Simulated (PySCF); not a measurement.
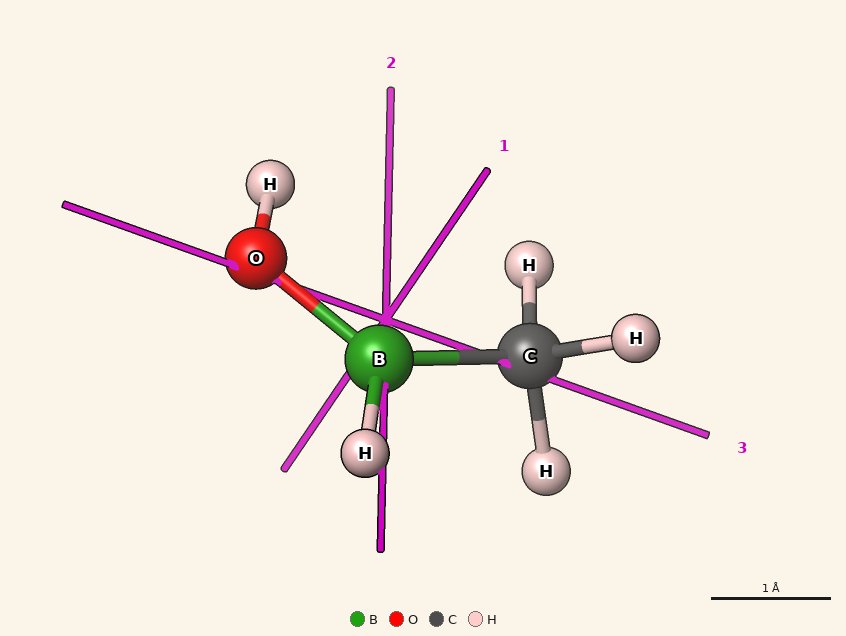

The three principal axes of inertia are drawn and numbered. Atoms fade into the background with distance from the viewer. The geometry was computed by an optimisation with PBE0-D4/def2-TZVP. No frequency run is at hand to confirm it as a minimum. Masses are those of the most abundant isotopes; constants are for the rigid equilibrium geometry.

Question: Which line is the a axis (least moment of inertia), which b and which c?

Answer: a is line 3, b is line 2, c is line 1; the moments are 11.1, 57.9, 66.0 u Å².

Question: What kind of rotor is it, and what are its rotational constants in cm⁻¹?

Answer: An asymmetric top (Cs): A = 1.51, B = 0.291, C = 0.255 cm⁻¹. Ray's parameter κ is −0.94, close to the prolate limit.

Run time: a run of the PBE0-D4/def2-TZVP calculation behind this (8 atoms in its input) took 2.6 min of wall time on 4 threads of Arm Neoverse V2. The host was shared with other jobs.
